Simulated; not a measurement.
**EuSe: single-point calculation (part 1 of 2)**

- system: EuSe (Fm-3m, 2 atoms in the cell)
- method: DFT PBE+U, scalar-relativistic, plane waves, PAW, Ueff = 5 eV on Eu f, no spin polarisation

It belongs to a series of runs on one base structure; here: no spin polarisation. Figures and captions count atoms from 1; the log counts them from 0 in places.

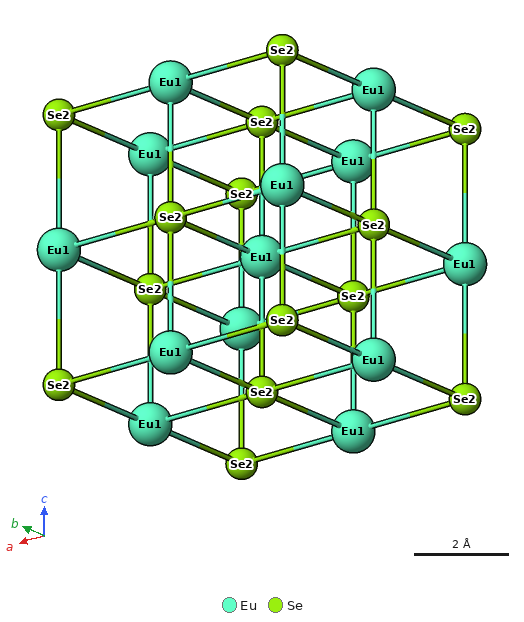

Fig. 1: The input geometry (ball-and-stick view of the cell 4 times as large as that of the calculation, set on its symmetry axes, seen at an oblique angle; atoms are numbered from 1 in the order of the input). An atom can appear more than once, as a periodic image.

**Key numbers**

```json
{"quantity": "outcome", "value": "converged"}
{"quantity": "space group (tolerance 0.01 Å)", "value": "Fm-3m (225)"}
{"quantity": "electrons treated", "value": "33"}
{"quantity": "free energy", "value": "−14229.8723 eV"}
{"quantity": "Fermi energy", "value": "10.421 eV"}
{"quantity": "gap on the k-point mesh", "value": "none (metallic)"}
{"quantity": "pressure", "value": "−2.49 GPa"}
{"quantity": "largest force (length of the vector)", "value": "under 0.001 eV/Å"}
{"quantity": "hardware", "value": "4 threads of AMD EPYC (Zen 5), 32 GiB of memory available, shared host"}
{"quantity": "wall time", "value": "2.4 s (CPU time 8.2 s)"}
{"quantity": "peak memory", "value": "0.47 GiB"}
```

Warnings of the run: a screening estimate came out negative during mixing. The f shell of Eu is treated without spin polarisation or a localised state, so a metallic result may be an artefact of the set-up. DFT+U on an f shell has many self-consistent states, and spin–orbit coupling is left out here.

**Input file**
```yaml
crystal:
  lattice:
    - [0.0, 3.0890002107, 3.0890002107]
    - [3.0890002107, 0.0, 3.0890002107]
    - [3.0890002107, 3.0890002107, 0.0]
  atoms:
    - { symbol: Eu, position: [0.5, 0.5, 0.5] }
    - { symbol: Se, position: [0.0, 0.0, 0.0] }
basis:
  ecutwfc: 420
  ecutrho_ratio: 4
kpoints:
  mp_grid: { grid: [8, 8, 8] }
hamiltonian:
  xc: pbe
  hubbard: { sites: [{ species: Eu, l: f, u_eff: 5.0 }] }
scf:
  occupations: { method: gaussian, width: 0.05 }
output:
  forces: true
  stress: true
  eigenvalues: true
  populations: true
  hubbard: { sites: [{ species: Eu, l: f }] }
```

Run as:
```bash
dft run input.yaml --threads 4 --pin off --max-ram 9216MiB --backend cpu --events-out ev --progress --plain --runs-dir out
```

**Log**
```
Eu: projections on atomic orbitals take those of the free atom [Kr 4d10] 4f7 5s2 5p6 5d0 6s2, of charge +0.00 (hamiltonian.pseudopotentials.projection_atoms); the dataset's partial waves leave at most 1.0e-3 of an orbital's norm unspanned inside its sphere
Se: projections on atomic orbitals take those of the free atom [Ar] 3d10 4s2 4p4, of charge +0.00 (hamiltonian.pseudopotentials.projection_atoms); the dataset's partial waves leave at most 2.3e-6 of an orbital's norm unspanned inside its sphere
band count auto-derived: 24, from the close of a first SCF at 21 (N_el = 33.0; filled up to band 17; 21 by the electrons, moments and atoms)
Engine: dft, x86_64-unknown-linux-gnu
Pseudopotentials: kind: paw
Pseudopotential: Eu, paw, valence charge 17, recommended cutoff 420 eV (normal), Eu.paw
Pseudopotential: Se, paw, valence charge 16, recommended cutoff 420 eV (normal), Se.paw
Functional definition: PBE
  parameter kappa = 0.804
  parameter beta = 0.06672455060314922
  exchange = pbe_x(kappa = kappa, mu = beta*pi^2/3)
  correlation = pbe_c(beta = beta)
Crystal: 2 atoms, lattice volume = 58.950 Å³
Basis set: ecut = 420 eV, 1139 PW (Γ), exchange–correlation on 60×60×60 points (8 copies of the dense FFT grid, shifted against one another)
Bands: 21, of which v1, the nominal top of the filled ones, is band 17 counted from 1 (16 counted from 0)
Symmetry: 48 space group operations
Space group: Fm-3m (ITA 225), of the structure as read, at distance tolerance 3.9e-5 Å
k-points: 29 of 512
Non-local potential: Eu, projectors of the file, l = 0: 3, l = 1: 2, l = 2: 2, l = 3: 3
Non-local potential: Se, projectors of the file, l = 0: 2, l = 1: 2, l = 2: 3, l = 3: 1
PAW form: soft (Blöchl's): semilocal exchange-correlation on the pseudo side does not see the compensation charge
PAW one-centre angular grid: Eu, 590 points (default); XC on 64 Gauss nodes
PAW one-centre angular grid: Se, 590 points (default); XC on 64 Gauss nodes
Initial density: superposition of atomic densities (chi_scale 0.1, normalization cell)
Initial wavefunctions: pseudopotential atomic-orbital guess
Functional: x = pbe(κ = 0.804, μ = 0.2195149727645171), c = pbe(β = 0.06672455060314922)
SCF iter   1: F=—  HF=-14223.683696 eV  |F-HF|=—  |Δ(HF+E_count)|=         —  Δρ=6.36e-2  dr2=2.10e0  ethr=3.10e-3  ⟨swp⟩=5.4  Hψ=2173  notcnv=0
preconditioner: auto → Kerker (q_TF=auto, 2.477 Å⁻¹)  [metal: Δε(μ)=0.001 eV  Ē_g=8.059 eV  σ=0.050 eV  W_gap=0.01  n_scr=14 (ndim 8)  ℏωp=22.2 eV  f_vac=0.000  D(μ)=95.46/eV (n_scr^D=5028)]
SCF iter   2: F=—  HF=-14224.454540 eV  |F-HF|=—  |Δ(HF+E_count)|=   7.71e-1  Δρ=1.54e-1  dr2=1.23e1  ethr=3.10e-3  ⟨swp⟩=4.2  Hψ=1398  notcnv=0  defer=10  recentre
SCF iter   3: F=—  HF=-14223.863335 eV  |F-HF|=—  |Δ(HF+E_count)|=   5.91e-1  Δρ=5.83e-2  dr2=1.31e0  ethr=3.10e-3  ⟨swp⟩=3.8  Hψ=1364  notcnv=0  defer=1
SCF iter   4: F=—  HF=-14223.822025 eV  |F-HF|=—  |Δ(HF+E_count)|=   4.13e-2  Δρ=4.81e-2  dr2=7.79e-1  ethr=3.10e-3  ⟨swp⟩=2.0  Hψ=908  notcnv=0
SCF iter   5: F=—  HF=-14223.956516 eV  |F-HF|=—  |Δ(HF+E_count)|=   1.34e-1  Δρ=4.01e-2  dr2=3.66e-1  ethr=2.36e-3  ⟨swp⟩=2.0  Hψ=684  notcnv=0
SCF iter   6: F=—  HF=-14223.612836 eV  |F-HF|=—  |Δ(HF+E_count)|=   3.44e-1  Δρ=2.68e-2  dr2=3.50e-1  ethr=1.11e-3  ⟨swp⟩=1.1  Hψ=844  notcnv=0
SCF iter   7: F=—  HF=-14223.517595 eV  |F-HF|=—  |Δ(HF+E_count)|=   9.52e-2  Δρ=2.89e-2  dr2=4.23e-1  ethr=1.06e-3  ⟨swp⟩=2.1  Hψ=789  notcnv=0
SCF iter   8: F=—  HF=-14224.174455 eV  |F-HF|=—  |Δ(HF+E_count)|=   6.57e-1  Δρ=6.76e-2  dr2=1.65e0  ethr=1.06e-3  ⟨swp⟩=2.4  Hψ=1144  notcnv=0  recentre
SCF iter   9: F=—  HF=-14223.652228 eV  |F-HF|=—  |Δ(HF+E_count)|=   5.22e-1  Δρ=6.56e-2  dr2=2.24e0  ethr=1.06e-3  ⟨swp⟩=2.1  Hψ=839  notcnv=0
SCF iter  10: F=—  HF=-14223.468726 eV  |F-HF|=—  |Δ(HF+E_count)|=   1.84e-1  Δρ=2.62e-2  dr2=3.64e-1  ethr=1.06e-3  ⟨swp⟩=2.5  Hψ=1079  notcnv=0
SCF iter  11: F=—  HF=-14223.795419 eV  |F-HF|=—  |Δ(HF+E_count)|=   3.27e-1  Δρ=4.56e-2  dr2=4.23e-1  ethr=1.06e-3  ⟨swp⟩=1.0  Hψ=625  notcnv=0  recentre
SCF iter  12: F=—  HF=-14223.472503 eV  |F-HF|=—  |Δ(HF+E_count)|=   3.23e-1  Δρ=1.88e-2  dr2=7.05e-2  ethr=1.06e-3  ⟨swp⟩=2.0  Hψ=679  notcnv=0
SCF iter  13: F=—  HF=-14223.518185 eV  |F-HF|=—  |Δ(HF+E_count)|=   4.57e-2  Δρ=2.55e-2  dr2=2.04e-1  ethr=2.14e-4  ⟨swp⟩=2.2  Hψ=1253  notcnv=0
SCF iter  14: F=—  HF=-14223.494200 eV  |F-HF|=—  |Δ(HF+E_count)|=   2.40e-2  Δρ=2.36e-2  dr2=7.21e-2  ethr=2.14e-4  ⟨swp⟩=2.1  Hψ=864  notcnv=0
SCF iter  15: F=—  HF=-14223.470316 eV  |F-HF|=—  |Δ(HF+E_count)|=   2.39e-2  Δρ=1.49e-2  dr2=2.86e-2  ethr=2.14e-4  ⟨swp⟩=2.0  Hψ=656  notcnv=0
SCF iter  16: F=—  HF=-14223.472618 eV  |F-HF|=—  |Δ(HF+E_count)|=   2.30e-3  Δρ=1.74e-2  dr2=3.10e-2  ethr=8.68e-5  ⟨swp⟩=1.3  Hψ=629  notcnv=0
SCF iter  17: F=—  HF=-14223.460340 eV  |F-HF|=—  |Δ(HF+E_count)|=   1.23e-2  Δρ=1.25e-2  dr2=1.57e-2  ethr=8.68e-5  ⟨swp⟩=1.0  Hψ=609  notcnv=0
SCF iter  18: F=—  HF=-14223.452455 eV  |F-HF|=—  |Δ(HF+E_count)|=   7.89e-3  Δρ=7.28e-3  dr2=5.24e-3  ethr=4.76e-5  ⟨swp⟩=1.0  Hψ=609  notcnv=0
SCF iter  19: F=—  HF=-14223.448999 eV  |F-HF|=—  |Δ(HF+E_count)|=   3.46e-3  Δρ=1.00e-3  dr2=1.17e-4  ethr=1.59e-5  ⟨swp⟩=1.0  Hψ=609  notcnv=0
SCF iter  20: F=—  HF=-14223.448959 eV  |F-HF|=—  |Δ(HF+E_count)|=   3.99e-5  Δρ=8.19e-4  dr2=8.78e-5  ethr=3.54e-7  ⟨swp⟩=2.0  Hψ=671  notcnv=0
SCF iter  21: F=—  HF=-14223.448958 eV  |F-HF|=—  |Δ(HF+E_count)|=   2.75e-7  Δρ=6.47e-4  dr2=4.89e-5  ethr=2.66e-7  ⟨swp⟩=1.0  Hψ=609  notcnv=0
SCF iter  22: F=—  HF=-14223.448930 eV  |F-HF|=—  |Δ(HF+E_count)|=   2.79e-5  Δρ=1.86e-4  dr2=9.28e-6  ethr=1.48e-7  ⟨swp⟩=1.0  Hψ=609  notcnv=0
SCF iter  23: F=—  HF=-14223.448928 eV  |F-HF|=—  |Δ(HF+E_count)|=   2.23e-6  Δρ=1.57e-4  dr2=3.90e-6  ethr=2.81e-8  ⟨swp⟩=2.6  Hψ=1046  notcnv=0
SCF iter  24: F=—  HF=-14223.448930 eV  |F-HF|=—  |Δ(HF+E_count)|=   2.05e-6  Δρ=1.55e-4  dr2=2.71e-6  ethr=1.18e-8  ⟨swp⟩=2.1  Hψ=760  notcnv=0
SCF iter  25: F=—  HF=-14223.448931 eV  |F-HF|=—  |Δ(HF+E_count)|=   9.88e-7  Δρ=1.49e-4  dr2=2.00e-6  ethr=8.20e-9  ⟨swp⟩=1.0  Hψ=609  notcnv=0
SCF iter  26: F=—  HF=-14223.448929 eV  |F-HF|=—  |Δ(HF+E_count)|=   1.88e-6  Δρ=9.57e-5  dr2=9.37e-7  ethr=6.05e-9  ⟨swp⟩=1.0  Hψ=609  notcnv=0
SCF iter  27: F=—  HF=-14223.448929 eV  |F-HF|=—  |Δ(HF+E_count)|=   7.99e-7  Δρ=7.31e-5  dr2=6.57e-7  ethr=2.84e-9  ⟨swp⟩=1.0  Hψ=609  notcnv=0
SCF iter  28: F=—  HF=-14223.448928 eV  |F-HF|=—  |Δ(HF+E_count)|=   1.15e-7  Δρ=3.55e-5  dr2=3.70e-7  ethr=1.99e-9  ⟨swp⟩=2.0  Hψ=707  notcnv=0
SCF iter  29: F=—  HF=-14223.448928 eV  |F-HF|=—  |Δ(HF+E_count)|=   2.47e-8  Δρ=2.37e-5  dr2=3.11e-7  ethr=1.12e-9  ⟨swp⟩=1.0  Hψ=609  notcnv=0
SCF iter  30: F=—  HF=-14223.448929 eV  |F-HF|=—  |Δ(HF+E_count)|=   7.00e-7  Δρ=8.07e-5  dr2=6.04e-7  ethr=9.41e-10  ⟨swp⟩=2.5  Hψ=871  notcnv=0  recentre
SCF iter  31: F=—  HF=-14223.448929 eV  |F-HF|=—  |Δ(HF+E_count)|=   4.03e-7  Δρ=5.04e-5  dr2=3.14e-7  ethr=9.41e-10  ⟨swp⟩=1.0  Hψ=609  notcnv=0
SCF iter  32: F=—  HF=-14223.448928 eV  |F-HF|=—  |Δ(HF+E_count)|=   1.81e-7  Δρ=3.04e-5  dr2=1.84e-7  ethr=9.41e-10  ⟨swp⟩=1.0  Hψ=609  notcnv=0
SCF iter  33: F=—  HF=-14223.448928 eV  |F-HF|=—  |Δ(HF+E_count)|=   2.23e-8  Δρ=2.68e-5  dr2=1.83e-7  ethr=5.56e-10  ⟨swp⟩=1.0  Hψ=609  notcnv=0
SCF iter  34: F=—  HF=-14223.448928 eV  |F-HF|=—  |Δ(HF+E_count)|=   5.65e-9  Δρ=2.97e-5  dr2=1.35e-7  ethr=5.56e-10  ⟨swp⟩=2.7  Hψ=1011  notcnv=0
SCF iter  35: F=—  HF=-14223.448928 eV  |F-HF|=—  |Δ(HF+E_count)|=   7.61e-8  Δρ=2.17e-5  dr2=1.12e-7  ethr=3.03e-10  ⟨swp⟩=3.1  Hψ=1688  notcnv=0
SCF iter  36: F=—  HF=-14223.448929 eV  |F-HF|=—  |Δ(HF+E_count)|=   1.07e-7  Δρ=3.45e-5  dr2=1.85e-7  ethr=3.03e-10  ⟨swp⟩=3.0  Hψ=1738  notcnv=0  recentre
SCF iter  37: F=—  HF=-14223.448928 eV  |F-HF|=—  |Δ(HF+E_count)|=   1.26e-7  Δρ=9.07e-6  dr2=2.62e-8  ethr=3.03e-10  ⟨swp⟩=2.3  Hψ=2422  notcnv=0
SCF iter  38: F=—  HF=-14223.448928 eV  |F-HF|=—  |Δ(HF+E_count)|=   2.79e-8  Δρ=1.75e-5  dr2=4.58e-8  ethr=7.95e-11  ⟨swp⟩=3.1  Hψ=1782  notcnv=0  recentre
SCF iter  39: F=—  HF=-14223.448928 eV  |F-HF|=—  |Δ(HF+E_count)|=   1.70e-8  Δρ=8.13e-6  dr2=1.83e-8  ethr=7.95e-11  ⟨swp⟩=4.0  Hψ=2043  notcnv=0
SCF iter  40: F=-14223.448928 eV  HF=-14223.448928 eV  |F-HF|=4.21e-8  |Δ(HF+E_count)|=   4.69e-9  Δρ=4.57e-6  dr2=8.27e-9  ethr=5.54e-11  ⟨swp⟩=3.1  Hψ=1617  notcnv=0
SCF 1, on 21 bands, converged in 40 iterations: F = -14223.448928 eV; the run's SCF on all bands comes behind
  greatest PAW one-centre occupation: 1.000 electrons in one spin orbital (limit 2), on the Se atom at site 1 (counted from 0), in its partial waves of l = 2
Following the negative reading down, search 1: the free energy F (with its fill's electron-count term) along its direction. At the converged state itself: F - F(close) = -1.419e-10 eV
  point 1 (+, 4.0e-4 eV away): F - F(close) = -1.369e-1 eV
  point 2 (+, 1.6e-3 eV away): F - F(close) = -4.542e-1 eV
  point 3 (+, 6.4e-3 eV away): F - F(close) = -9.134e-1 eV
  point 4 (+, 2.6e-2 eV away): F - F(close) = -1.101e0 eV
  point 5 (+, 1.0e-1 eV away): F - F(close) = -8.428e-1 eV
  point 6 (-, 1.6e-3 eV away): F - F(close) = -2.804e-1 eV
  point 7 (-, 6.4e-3 eV away): F - F(close) = -5.705e-1 eV
  point 8 (-, 2.6e-2 eV away): F - F(close) = -8.752e-1 eV
  point 9 (-, 1.0e-1 eV away): F - F(close) = -6.891e-1 eV
Initial density: handed on by an earlier stage of this run
Initial wavefunctions: those handed on with the density
```
